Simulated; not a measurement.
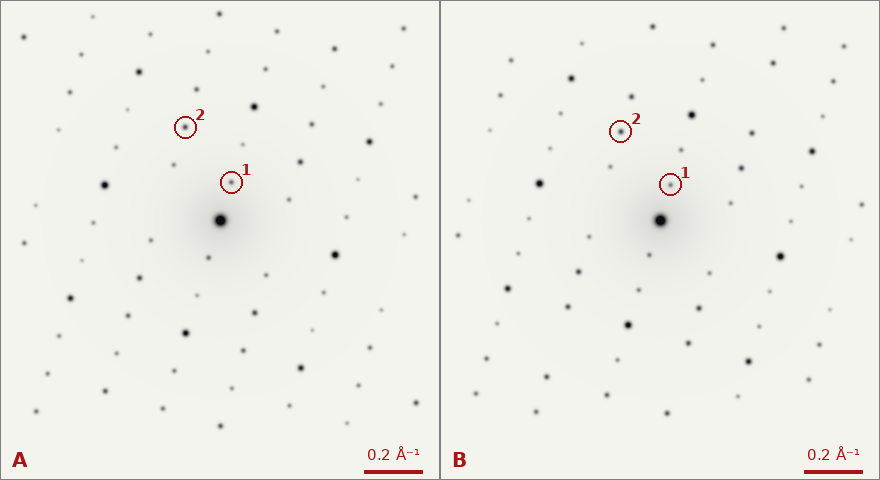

Kinematic electron diffraction patterns (200 kV, B = 0.5 Å², same scale) along [010] of the run's own cell, for the start and the end of one relaxation of Tl2Zn with the program, DFT PBE, scalar-relativistic, plane waves, PAW. k mesh 8×8×6. The start is a generated model structure, and the relaxation ends in the nearest stationary point of its symmetry, not necessarily the ground state. Spot 1 is 0 0 -1 and spot 2 is -1 0 -2 in both.

Start structure:

```yaml
crystal:
  lattice:
    - [4.78896, 0.00000, 0.00000]
    - [0.00000, 4.78896, 0.00000]
    - [0.00000, 0.00000, 7.31414]
  atoms:
    - { symbol: Zn, position: [0.00000, 0.50000, 0.74360] }
    - { symbol: Zn, position: [0.50000, 0.00000, 0.25640] }
    - { symbol: Tl, position: [0.00000, 0.00000, 0.00000] }
    - { symbol: Tl, position: [0.50000, 0.50000, 0.00000] }
    - { symbol: Tl, position: [0.00000, 0.50000, 0.34972] }
    - { symbol: Tl, position: [0.50000, 0.00000, 0.65028] }
```

Question: Which pattern belongs to the start structure, and which to the relaxed one?

Answer: A is the start: its cell gives d(1) = 7.314 Å, d(2) = 2.907 Å and an angle of 37.4°. B is the relaxed structure, with d(1) = 7.878 Å (+7.7 %), d(2) = 2.987 Å (+2.8 %) and 40.7°.

Question: Name reflections whose intensity changes strongly on relaxation.

Answer: 1 0 4 fades out of sight; 0 0 5 goes from 5.5 to 9.9 % of the strongest spot.

Question: What did the relaxation do to the structure and the energy?

Answer: The volume changed by -1.4 % to 27.56 Å³ an atom; with the mean shift removed, the atoms moved by up to 0.10 Å relative to the cell; the space group stayed P4/nmm (No. 129); the free energy fell by 6.9 meV an atom. Relaxed cell: a = 4.582 Å, b = 4.582 Å, c = 7.878 Å, α = 90.00°, β = 90.00°, γ = 90.00°.

Cost: the PBE cell relaxation behind this (6 atoms in its input) took 5.9 min on one thread of Intel Xeon Platinum 8259CL (Skylake/Cascade Lake), with a peak memory of 0.69 GiB. Launch command: `dft run input.yaml --threads 1 --pin off --max-ram 2560MiB --backend cpu --events-out ev --progress --plain --runs-dir out`. The host was shared, and the program was a development build.
